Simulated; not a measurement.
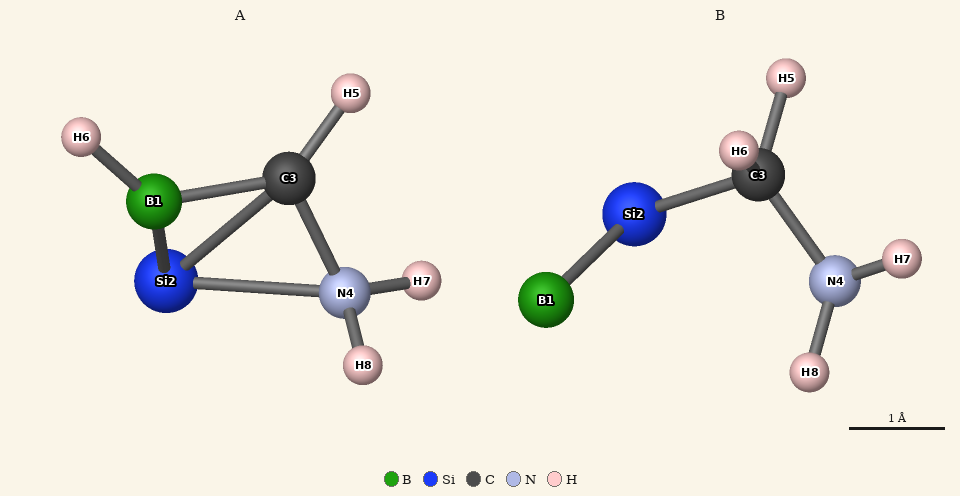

Two geometries of CH4BNSi, drawn at one scale. One is the start of a relaxation, the other its converged end. The picture is a ball-and-stick view, seen face on.

All numbers below come from an electronic-structure code, RKS PBE-D4/def2-SVP. Settings: force threshold 0.03 eV/Å; at most 250 steps.

### Which one is relaxed?

Structure A is the relaxed one. It is one of the separated reactants of a reaction. The largest move after the best rigid fit is that of H6, 1.88 Å. By element the largest moves are H 1.88 Å, B 1.42 Å, Si 0.73 Å, C 0.26 Å, N 0.20 Å. Among the contacts that change: B1–H6 2.683 → 1.210 Å, C3–H6 1.180 → 2.460 Å, B1–C3 2.618 → 1.493 Å, Si2–C3 1.691 → 2.172 Å. New bonds form, among them: B1–C3 (2.62 → 1.49 Å), B1–H6 (2.68 → 1.21 Å). Bonds break, among them: C3–H6 (1.18 → 2.46 Å). Among the angles between lasting bonds that change: B1–Si2–C3 94.6° → 42.0°, Si2–C3–H5 99.5° → 137.0°, Si2–C3–N4 98.0° → 64.8°. Groups turn about Si2–C3 by about 35°. After 26 accepted moves (28 points after the start) the energy has fallen by 145.2 kcal/mol. The largest force component goes from 9.7 to 0.0039 eV/Å. The line search rejected the trial steps at points 9, 27 of the run. Cost: 44 s on 2 threads of Arm Neoverse V1 (shared host).
